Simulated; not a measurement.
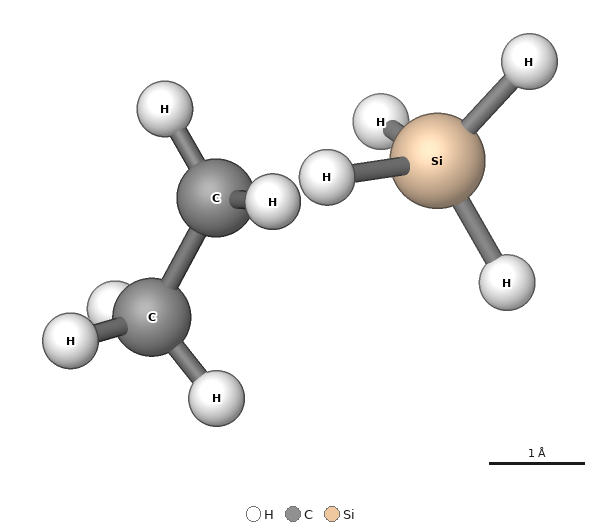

*The structure as given in the input (ball-and-stick view, seen at a tilt).*

Bond lengths as drawn: C–C 1.49 Å, C–H 1.09 to 1.10 Å and H–Si 1.49 to 1.62 Å.

C2H9Si: molecular dynamics (part 1 of 5)

System: C2H9Si, multiplicity 2.
Method: UKS PBE0/6-31G*.

It belongs to a series of runs on one base structure; here: dynamics from the highest image of the converged band.

### Input file
```yaml
crystal:
  periodic: [false, false, false]
  atoms:
    - { symbol: H, position_ang: [-0.416888, -0.404567, -0.347063] }
    - { symbol: C, position_ang: [-0.029521, -0.374719, 1.207591] }
    - { symbol: C, position_ang: [0.929571, 0.765762, 1.327258] }
    - { symbol: Si, position_ang: [-0.765823, -0.393005, -1.929096] }
    - { symbol: H, position_ang: [0.369126, -1.383618, 1.309004] }
    - { symbol: H, position_ang: [-1.024367, -0.24764, 1.633211] }
    - { symbol: H, position_ang: [1.807506, 0.622458, 0.686568] }
    - { symbol: H, position_ang: [1.30049, 0.876963, 2.357658] }
    - { symbol: H, position_ang: [0.461294, 1.716902, 1.050267] }
    - { symbol: H, position_ang: [-1.935061, -1.279809, -2.198346] }
    - { symbol: H, position_ang: [0.401613, -0.887966, -2.716213] }
    - { symbol: H, position_ang: [-1.097839, 0.98924, -2.380937] }
magnetization:
  spin_polarized: true
  initial_magnetization: 1
basis:
  gaussian: { orbitals: "6-31G*" }
hamiltonian:
  xc: pbe0
md:
  timestep: 0.5
  n_steps: 200
  ensemble: nve
  temperature: 100.0
  initial_velocities: maxwell_boltzmann
  seed: 9415
```

Command:
```bash
dft run input.yaml --threads 2 --pin off --max-ram 3072MiB --backend cpu --events-out ev --progress --plain --runs-dir out
```

### What the program printed
```
Engine: dft, aarch64-unknown-linux-gnu
Functional definition: PBE0
  parameter a = 0.25
  parameter kappa = 0.804
  parameter beta = 0.06672455060314922
  exchange = (1 - a)*pbe_x(kappa = kappa, mu = beta*pi^2/3) + a*exact_x
  correlation = pbe_c(beta = beta)
807 factors; integrals over basis functions are off by at most 6.6e-4 eV
mean field evaluation 1: about -10085.4795 eV, gradient 2.7e1 eV
mean field evaluation 2: about -10084.3568 eV, gradient 3.0e1 eV
mean field evaluation 4: about -10089.1141 eV, gradient 1.1e0 eV
mean field evaluation 8: about -10089.1366 eV, gradient 2.5e-2 eV
mean field evaluation 16: about -10089.1367 eV, gradient 3.1e-5 eV
mean field -10089.13665466 eV, -370.7689333962 hartree, gradient 3.1e-5 eV, S^2 0.757943; 0 other end points of the search recorded, 0 dependent functions left out
the calculation of the forces begins
reference -10089.13667927 eV, -370.7689343008 hartree; 18, 17 occupied and 49, 50 virtual orbitals, 807 factors
md step     0: t =     0.00 fs  T =   100.0 K  F+E_penalty+E_count = -10089.13665466 eV  E_kin = 0.129260 eV  conserved = -10089.00739466 eV  (27 SCF iters)
these checks for a lower state are left out or cut short: starts, cluster_reference, orbital_swaps, neighbouring_geometries, increment
807 factors; integrals over basis functions are off by at most 6.6e-4 eV
mean field -10089.13433038 eV, -370.7688479805 hartree, gradient 1.0e-5 eV, S^2 0.757915; 0 other end points of the search recorded, 0 dependent functions left out
the calculation of the forces begins
reference -10089.13435500 eV, -370.7688488855 hartree; 18, 17 occupied and 49, 50 virtual orbitals, 807 factors
md step     1: t =     0.50 fs  T =    98.2 K  F+E_penalty+E_count = -10089.13433038 eV  E_kin = 0.126962 eV  conserved = -10089.00736789 eV  (25 SCF iters)
[... from here on the SCF iterations and repeated set-up lines of each step are left out, up to the last step ...]
md step     2: t =     1.00 fs  T =    93.2 K  F+E_penalty+E_count = -10089.12770718 eV  E_kin = 0.120408 eV  conserved = -10089.00729882 eV  (25 SCF iters)
md step     3: t =     1.50 fs  T =    85.6 K  F+E_penalty+E_count = -10089.11787143 eV  E_kin = 0.110667 eV  conserved = -10089.00720476 eV  (25 SCF iters)
md step     4: t =     2.00 fs  T =    76.7 K  F+E_penalty+E_count = -10089.10630865 eV  E_kin = 0.099202 eV  conserved = -10089.00710645 eV  (25 SCF iters)
md step     5: t =     2.50 fs  T =    67.7 K  F+E_penalty+E_count = -10089.09457629 eV  E_kin = 0.087553 eV  conserved = -10089.00702298 eV  (25 SCF iters)
md step     6: t =     3.00 fs  T =    59.6 K  F+E_penalty+E_count = -10089.08400222 eV  E_kin = 0.077035 eV  conserved = -10089.00696739 eV  (25 SCF iters)
md step     7: t =     3.50 fs  T =    53.0 K  F+E_penalty+E_count = -10089.07547515 eV  E_kin = 0.068530 eV  conserved = -10089.00694508 eV  (25 SCF iters)
md step     8: t =     4.00 fs  T =    48.3 K  F+E_penalty+E_count = -10089.06936032 eV  E_kin = 0.062408 eV  conserved = -10089.00695275 eV  (25 SCF iters)
md step     9: t =     4.50 fs  T =    45.3 K  F+E_penalty+E_count = -10089.06554948 eV  E_kin = 0.058569 eV  conserved = -10089.00698033 eV  (25 SCF iters)
md step    10: t =     5.00 fs  T =    43.8 K  F+E_penalty+E_count = -10089.06361989 eV  E_kin = 0.056606 eV  conserved = -10089.00701395 eV  (26 SCF iters)
md step    11: t =     5.50 fs  T =    43.3 K  F+E_penalty+E_count = -10089.06305390 eV  E_kin = 0.056014 eV  conserved = -10089.00704023 eV  (25 SCF iters)
md step    12: t =     6.00 fs  T =    43.6 K  F+E_penalty+E_count = -10089.06345188 eV  E_kin = 0.056402 eV  conserved = -10089.00705030 eV  (25 SCF iters)
md step    13: t =     6.50 fs  T =    44.6 K  F+E_penalty+E_count = -10089.06466993 eV  E_kin = 0.057627 eV  conserved = -10089.00704327 eV  (25 SCF iters)
md step    14: t =     7.00 fs  T =    46.3 K  F+E_penalty+E_count = -10089.06683192 eV  E_kin = 0.059805 eV  conserved = -10089.00702675 eV  (25 SCF iters)
md step    15: t =     7.50 fs  T =    48.9 K  F+E_penalty+E_count = -10089.07021016 eV  E_kin = 0.063197 eV  conserved = -10089.00701353 eV  (25 SCF iters)
md step    16: t =     8.00 fs  T =    52.6 K  F+E_penalty+E_count = -10089.07502496 eV  E_kin = 0.068009 eV  conserved = -10089.00701620 eV  (25 SCF iters)
md step    17: t =     8.50 fs  T =    57.4 K  F+E_penalty+E_count = -10089.08125260 eV  E_kin = 0.074212 eV  conserved = -10089.00704059 eV  (25 SCF iters)
md step    18: t =     9.00 fs  T =    63.0 K  F+E_penalty+E_count = -10089.08853579 eV  E_kin = 0.081453 eV  conserved = -10089.00708314 eV  (25 SCF iters)
md step    19: t =     9.50 fs  T =    68.9 K  F+E_penalty+E_count = -10089.09624055 eV  E_kin = 0.089109 eV  conserved = -10089.00713163 eV  (24 SCF iters)
md step    20: t =    10.00 fs  T =    74.6 K  F+E_penalty+E_count = -10089.10363748 eV  E_kin = 0.096465 eV  conserved = -10089.00717209 eV  (24 SCF iters)
md step    21: t =    10.50 fs  T =    79.6 K  F+E_penalty+E_count = -10089.11011965 eV  E_kin = 0.102926 eV  conserved = -10089.00719414 eV  (28 SCF iters)
md step    22: t =    11.00 fs  T =    83.7 K  F+E_penalty+E_count = -10089.11536615 eV  E_kin = 0.108172 eV  conserved = -10089.00719457 eV  (25 SCF iters)
md step    23: t =    11.50 fs  T =    86.8 K  F+E_penalty+E_count = -10089.11939204 eV  E_kin = 0.112214 eV  conserved = -10089.00717797 eV  (25 SCF iters)
md step    24: t =    12.00 fs  T =    89.2 K  F+E_penalty+E_count = -10089.12247998 eV  E_kin = 0.115327 eV  conserved = -10089.00715329 eV  (25 SCF iters)
md step    25: t =    12.50 fs  T =    91.2 K  F+E_penalty+E_count = -10089.12503763 eV  E_kin = 0.117907 eV  conserved = -10089.00713070 eV  (25 SCF iters)
md step    26: t =    13.00 fs  T =    93.1 K  F+E_penalty+E_count = -10089.12743698 eV  E_kin = 0.120319 eV  conserved = -10089.00711812 eV  (25 SCF iters)
md step    27: t =    13.50 fs  T =    95.0 K  F+E_penalty+E_count = -10089.12988731 eV  E_kin = 0.122768 eV  conserved = -10089.00711932 eV  (26 SCF iters)
md step    28: t =    14.00 fs  T =    96.9 K  F+E_penalty+E_count = -10089.13237186 eV  E_kin = 0.125238 eV  conserved = -10089.00713345 eV  (25 SCF iters)
md step    29: t =    14.50 fs  T =    98.6 K  F+E_penalty+E_count = -10089.13465887 eV  E_kin = 0.127503 eV  conserved = -10089.00715578 eV  (24 SCF iters)
md step    30: t =    15.00 fs  T =   100.0 K  F+E_penalty+E_count = -10089.13638148 eV  E_kin = 0.129203 eV  conserved = -10089.00717821 eV  (24 SCF iters)
md step    31: t =    15.50 fs  T =   100.6 K  F+E_penalty+E_count = -10089.13717175 eV  E_kin = 0.129981 eV  conserved = -10089.00719098 eV  (24 SCF iters)
md step    32: t =    16.00 fs  T =   100.3 K  F+E_penalty+E_count = -10089.13681852 eV  E_kin = 0.129633 eV  conserved = -10089.00718533 eV  (24 SCF iters)
md step    33: t =    16.50 fs  T =    99.2 K  F+E_penalty+E_count = -10089.13540546 eV  E_kin = 0.128248 eV  conserved = -10089.00715711 eV  (24 SCF iters)
md step    34: t =    17.00 fs  T =    97.7 K  F+E_penalty+E_count = -10089.13337561 eV  E_kin = 0.126267 eV  conserved = -10089.00710908 eV  (24 SCF iters)
md step    35: t =    17.50 fs  T =    96.3 K  F+E_penalty+E_count = -10089.13148039 eV  E_kin = 0.124428 eV  conserved = -10089.00705281 eV  (24 SCF iters)
md step    36: t =    18.00 fs  T =    95.6 K  F+E_penalty+E_count = -10089.13059771 eV  E_kin = 0.123592 eV  conserved = -10089.00700543 eV  (25 SCF iters)
md step    37: t =    18.50 fs  T =    96.3 K  F+E_penalty+E_count = -10089.13146198 eV  E_kin = 0.124478 eV  conserved = -10089.00698420 eV  (24 SCF iters)
md step    38: t =    19.00 fs  T =    98.6 K  F+E_penalty+E_count = -10089.13439461 eV  E_kin = 0.127395 eV  conserved = -10089.00699950 eV  (24 SCF iters)
md step    39: t =    19.50 fs  T =   102.2 K  F+E_penalty+E_count = -10089.13914364 eV  E_kin = 0.132094 eV  conserved = -10089.00705013 eV  (24 SCF iters)
md step    40: t =    20.00 fs  T =   106.6 K  F+E_penalty+E_count = -10089.14490759 eV  E_kin = 0.137785 eV  conserved = -10089.00712233 eV  (24 SCF iters)
md step    41: t =    20.50 fs  T =   110.9 K  F+E_penalty+E_count = -10089.15054889 eV  E_kin = 0.143354 eV  conserved = -10089.00719514 eV  (24 SCF iters)
md step    42: t =    21.00 fs  T =   114.2 K  F+E_penalty+E_count = -10089.15492093 eV  E_kin = 0.147673 eV  conserved = -10089.00724781 eV  (24 SCF iters)
md step    43: t =    21.50 fs  T =   116.0 K  F+E_penalty+E_count = -10089.15719408 eV  E_kin = 0.149928 eV  conserved = -10089.00726641 eV  (24 SCF iters)
md step    44: t =    22.00 fs  T =   115.9 K  F+E_penalty+E_count = -10089.15707660 eV  E_kin = 0.149829 eV  conserved = -10089.00724726 eV  (27 SCF iters)
md step    45: t =    22.50 fs  T =   114.2 K  F+E_penalty+E_count = -10089.15487581 eV  E_kin = 0.147679 eV  conserved = -10089.00719633 eV  (24 SCF iters)
md step    46: t =    23.00 fs  T =   111.6 K  F+E_penalty+E_count = -10089.15140427 eV  E_kin = 0.144278 eV  conserved = -10089.00712656 eV  (24 SCF iters)
md step    47: t =    23.50 fs  T =   108.9 K  F+E_penalty+E_count = -10089.14777508 eV  E_kin = 0.140721 eV  conserved = -10089.00705393 eV  (24 SCF iters)
md step    48: t =    24.00 fs  T =   106.9 K  F+E_penalty+E_count = -10089.14514829 eV  E_kin = 0.138155 eV  conserved = -10089.00699360 eV  (25 SCF iters)
md step    49: t =    24.50 fs  T =   106.4 K  F+E_penalty+E_count = -10089.14448745 eV  E_kin = 0.137530 eV  conserved = -10089.00695749 eV  (24 SCF iters)
md step    50: t =    25.00 fs  T =   107.9 K  F+E_penalty+E_count = -10089.14637182 eV  E_kin = 0.139420 eV  conserved = -10089.00695186 eV  (24 SCF iters)
md step    51: t =    25.50 fs  T =   111.3 K  F+E_penalty+E_count = -10089.15089843 eV  E_kin = 0.143922 eV  conserved = -10089.00697634 eV  (24 SCF iters)
md step    52: t =    26.00 fs  T =   116.6 K  F+E_penalty+E_count = -10089.15769133 eV  E_kin = 0.150667 eV  conserved = -10089.00702396 eV  (24 SCF iters)
md step    53: t =    26.50 fs  T =   123.0 K  F+E_penalty+E_count = -10089.16601633 eV  E_kin = 0.158934 eV  conserved = -10089.00708230 eV  (24 SCF iters)
md step    54: t =    27.00 fs  T =   129.8 K  F+E_penalty+E_count = -10089.17497634 eV  E_kin = 0.167839 eV  conserved = -10089.00713714 eV  (24 SCF iters)
md step    55: t =    27.50 fs  T =   136.6 K  F+E_penalty+E_count = -10089.18373429 eV  E_kin = 0.176558 eV  conserved = -10089.00717634 eV  (24 SCF iters)
md step    56: t =    28.00 fs  T =   142.7 K  F+E_penalty+E_count = -10089.19169897 eV  E_kin = 0.184505 eV  conserved = -10089.00719370 eV  (24 SCF iters)
md step    57: t =    28.50 fs  T =   148.1 K  F+E_penalty+E_count = -10089.19861581 eV  E_kin = 0.191425 eV  conserved = -10089.00719114 eV  (24 SCF iters)
md step    58: t =    29.00 fs  T =   152.7 K  F+E_penalty+E_count = -10089.20453649 eV  E_kin = 0.197360 eV  conserved = -10089.00717652 eV  (24 SCF iters)
md step    59: t =    29.50 fs  T =   156.7 K  F+E_penalty+E_count = -10089.20969337 eV  E_kin = 0.202533 eV  conserved = -10089.00716032 eV  (24 SCF iters)
md step    60: t =    30.00 fs  T =   160.3 K  F+E_penalty+E_count = -10089.21433884 eV  E_kin = 0.207188 eV  conserved = -10089.00715061 eV  (24 SCF iters)
md step    61: t =    30.50 fs  T =   163.6 K  F+E_penalty+E_count = -10089.21862248 eV  E_kin = 0.211472 eV  conserved = -10089.00715026 eV  (24 SCF iters)
md step    62: t =    31.00 fs  T =   166.6 K  F+E_penalty+E_count = -10089.22255014 eV  E_kin = 0.215394 eV  conserved = -10089.00715630 eV  (24 SCF iters)
md step    63: t =    31.50 fs  T =   169.3 K  F+E_penalty+E_count = -10089.22602670 eV  E_kin = 0.218863 eV  conserved = -10089.00716341 eV  (24 SCF iters)
md step    64: t =    32.00 fs  T =   171.6 K  F+E_penalty+E_count = -10089.22894057 eV  E_kin = 0.221774 eV  conserved = -10089.00716667 eV  (24 SCF iters)
md step    65: t =    32.50 fs  T =   173.4 K  F+E_penalty+E_count = -10089.23124096 eV  E_kin = 0.224077 eV  conserved = -10089.00716398 eV  (24 SCF iters)
md step    66: t =    33.00 fs  T =   174.7 K  F+E_penalty+E_count = -10089.23297030 eV  E_kin = 0.225814 eV  conserved = -10089.00715651 eV  (24 SCF iters)
md step    67: t =    33.50 fs  T =   175.7 K  F+E_penalty+E_count = -10089.23424268 eV  E_kin = 0.227094 eV  conserved = -10089.00714863 eV  (27 SCF iters)
md step    68: t =    34.00 fs  T =   176.4 K  F+E_penalty+E_count = -10089.23517949 eV  E_kin = 0.228035 eV  conserved = -10089.00714465 eV  (24 SCF iters)
md step    69: t =    34.50 fs  T =   176.9 K  F+E_penalty+E_count = -10089.23583620 eV  E_kin = 0.228688 eV  conserved = -10089.00714824 eV  (24 SCF iters)
md step    70: t =    35.00 fs  T =   177.2 K  F+E_penalty+E_count = -10089.23614758 eV  E_kin = 0.228988 eV  conserved = -10089.00715992 eV  (25 SCF iters)
md step    71: t =    35.50 fs  T =   177.0 K  F+E_penalty+E_count = -10089.23592130 eV  E_kin = 0.228745 eV  conserved = -10089.00717645 eV  (24 SCF iters)
md step    72: t =    36.00 fs  T =   176.2 K  F+E_penalty+E_count = -10089.23489200 eV  E_kin = 0.227701 eV  conserved = -10089.00719102 eV  (24 SCF iters)
md step    73: t =    36.50 fs  T =   174.6 K  F+E_penalty+E_count = -10089.23283206 eV  E_kin = 0.225637 eV  conserved = -10089.00719472 eV  (24 SCF iters)
md step    74: t =    37.00 fs  T =   172.1 K  F+E_penalty+E_count = -10089.22969402 eV  E_kin = 0.222515 eV  conserved = -10089.00717898 eV  (24 SCF iters)
md step    75: t =    37.50 fs  T =   169.1 K  F+E_penalty+E_count = -10089.22574347 eV  E_kin = 0.218604 eV  conserved = -10089.00713899 eV  (24 SCF iters)
md step    76: t =    38.00 fs  T =   166.0 K  F+E_penalty+E_count = -10089.22163098 eV  E_kin = 0.214554 eV  conserved = -10089.00707651 eV  (24 SCF iters)
md step    77: t =    38.50 fs  T =   163.5 K  F+E_penalty+E_count = -10089.21835903 eV  E_kin = 0.211358 eV  conserved = -10089.00700133 eV  (24 SCF iters)
md step    78: t =    39.00 fs  T =   162.6 K  F+E_penalty+E_count = -10089.21712307 eV  E_kin = 0.210193 eV  conserved = -10089.00693031 eV  (24 SCF iters)
md step    79: t =    39.50 fs  T =   164.1 K  F+E_penalty+E_count = -10089.21904460 eV  E_kin = 0.212161 eV  conserved = -10089.00688313 eV  (24 SCF iters)
md step    80: t =    40.00 fs  T =   168.6 K  F+E_penalty+E_count = -10089.22486062 eV  E_kin = 0.217984 eV  conserved = -10089.00687682 eV  (24 SCF iters)
md step    81: t =    40.50 fs  T =   176.2 K  F+E_penalty+E_count = -10089.23466139 eV  E_kin = 0.227742 eV  conserved = -10089.00691921 eV  (24 SCF iters)
md step    82: t =    41.00 fs  T =   186.3 K  F+E_penalty+E_count = -10089.24777309 eV  E_kin = 0.240768 eV  conserved = -10089.00700546 eV  (24 SCF iters)
md step    83: t =    41.50 fs  T =   197.8 K  F+E_penalty+E_count = -10089.26283899 eV  E_kin = 0.255721 eV  conserved = -10089.00711835 eV  (25 SCF iters)
md step    84: t =    42.00 fs  T =   209.5 K  F+E_penalty+E_count = -10089.27808813 eV  E_kin = 0.270854 eV  conserved = -10089.00723373 eV  (25 SCF iters)
md step    85: t =    42.50 fs  T =   220.0 K  F+E_penalty+E_count = -10089.29171293 eV  E_kin = 0.284385 eV  conserved = -10089.00732755 eV  (25 SCF iters)
md step    86: t =    43.00 fs  T =   228.1 K  F+E_penalty+E_count = -10089.30224454 eV  E_kin = 0.294862 eV  conserved = -10089.00738225 eV  (25 SCF iters)
md step    87: t =    43.50 fs  T =   233.2 K  F+E_penalty+E_count = -10089.30882573 eV  E_kin = 0.301435 eV  conserved = -10089.00739111 eV  (25 SCF iters)
md step    88: t =    44.00 fs  T =   235.2 K  F+E_penalty+E_count = -10089.31131994 eV  E_kin = 0.303962 eV  conserved = -10089.00735781 eV  (24 SCF iters)
md step    89: t =    44.50 fs  T =   234.4 K  F+E_penalty+E_count = -10089.31025196 eV  E_kin = 0.302957 eV  conserved = -10089.00729471 eV  (24 SCF iters)
md step    90: t =    45.00 fs  T =   231.6 K  F+E_penalty+E_count = -10089.30661363 eV  E_kin = 0.299395 eV  conserved = -10089.00721902 eV  (27 SCF iters)
md step    91: t =    45.50 fs  T =   227.8 K  F+E_penalty+E_count = -10089.30159554 eV  E_kin = 0.294448 eV  conserved = -10089.00714776 eV  (24 SCF iters)
md step    92: t =    46.00 fs  T =   223.8 K  F+E_penalty+E_count = -10089.29631684 eV  E_kin = 0.289222 eV  conserved = -10089.00709464 eV  (24 SCF iters)
md step    93: t =    46.50 fs  T =   220.1 K  F+E_penalty+E_count = -10089.29161354 eV  E_kin = 0.284547 eV  conserved = -10089.00706646 eV  (23 SCF iters)
md step    94: t =    47.00 fs  T =   217.3 K  F+E_penalty+E_count = -10089.28793163 eV  E_kin = 0.280869 eV  conserved = -10089.00706266 eV  (24 SCF iters)
md step    95: t =    47.50 fs  T =   215.3 K  F+E_penalty+E_count = -10089.28533647 eV  E_kin = 0.278260 eV  conserved = -10089.00707622 eV  (24 SCF iters)
md step    96: t =    48.00 fs  T =   213.9 K  F+E_penalty+E_count = -10089.28361864 eV  E_kin = 0.276522 eV  conserved = -10089.00709696 eV  (24 SCF iters)
md step    97: t =    48.50 fs  T =   213.0 K  F+E_penalty+E_count = -10089.28244916 eV  E_kin = 0.275333 eV  conserved = -10089.00711603 eV  (25 SCF iters)
md step    98: t =    49.00 fs  T =   212.3 K  F+E_penalty+E_count = -10089.28152347 eV  E_kin = 0.274396 eV  conserved = -10089.00712736 eV  (24 SCF iters)
md step    99: t =    49.50 fs  T =   211.6 K  F+E_penalty+E_count = -10089.28065274 eV  E_kin = 0.273523 eV  conserved = -10089.00713018 eV  (24 SCF iters)
md step   100: t =    50.00 fs  T =   210.9 K  F+E_penalty+E_count = -10089.27977699 eV  E_kin = 0.272649 eV  conserved = -10089.00712802 eV  (24 SCF iters)
md step   101: t =    50.50 fs  T =   210.3 K  F+E_penalty+E_count = -10089.27891446 eV  E_kin = 0.271789 eV  conserved = -10089.00712577 eV  (24 SCF iters)
md step   102: t =    51.00 fs  T =   209.6 K  F+E_penalty+E_count = -10089.27808857 eV  E_kin = 0.270962 eV  conserved = -10089.00712665 eV  (24 SCF iters)
md step   103: t =    51.50 fs  T =   209.0 K  F+E_penalty+E_count = -10089.27728236 eV  E_kin = 0.270153 eV  conserved = -10089.00712958 eV  (24 SCF iters)
md step   104: t =    52.00 fs  T =   208.4 K  F+E_penalty+E_count = -10089.27645604 eV  E_kin = 0.269327 eV  conserved = -10089.00712951 eV  (24 SCF iters)
md step   105: t =    52.50 fs  T =   207.7 K  F+E_penalty+E_count = -10089.27562365 eV  E_kin = 0.268503 eV  conserved = -10089.00712017 eV  (24 SCF iters)
md step   106: t =    53.00 fs  T =   207.2 K  F+E_penalty+E_count = -10089.27494623 eV  E_kin = 0.267848 eV  conserved = -10089.00709811 eV  (24 SCF iters)
md step   107: t =    53.50 fs  T =   207.1 K  F+E_penalty+E_count = -10089.27478123 eV  E_kin = 0.267716 eV  conserved = -10089.00706559 eV  (24 SCF iters)
md step   108: t =    54.00 fs  T =   207.8 K  F+E_penalty+E_count = -10089.27564384 eV  E_kin = 0.268613 eV  conserved = -10089.00703108 eV  (24 SCF iters)
md step   109: t =    54.50 fs  T =   209.7 K  F+E_penalty+E_count = -10089.27807481 eV  E_kin = 0.271068 eV  conserved = -10089.00700657 eV  (24 SCF iters)
md step   110: t =    55.00 fs  T =   213.1 K  F+E_penalty+E_count = -10089.28245369 eV  E_kin = 0.275450 eV  conserved = -10089.00700369 eV  (24 SCF iters)
md step   111: t =    55.50 fs  T =   218.0 K  F+E_penalty+E_count = -10089.28882093 eV  E_kin = 0.281792 eV  conserved = -10089.00702913 eV  (24 SCF iters)
```

Cost: the PBE0/6-31G* dynamics run behind this (12 atoms in its input) took 11 min on 2 threads of Arm Neoverse N1, with a peak memory of 0.17 GiB. The host was shared, so the time is rough. The program was a development build.
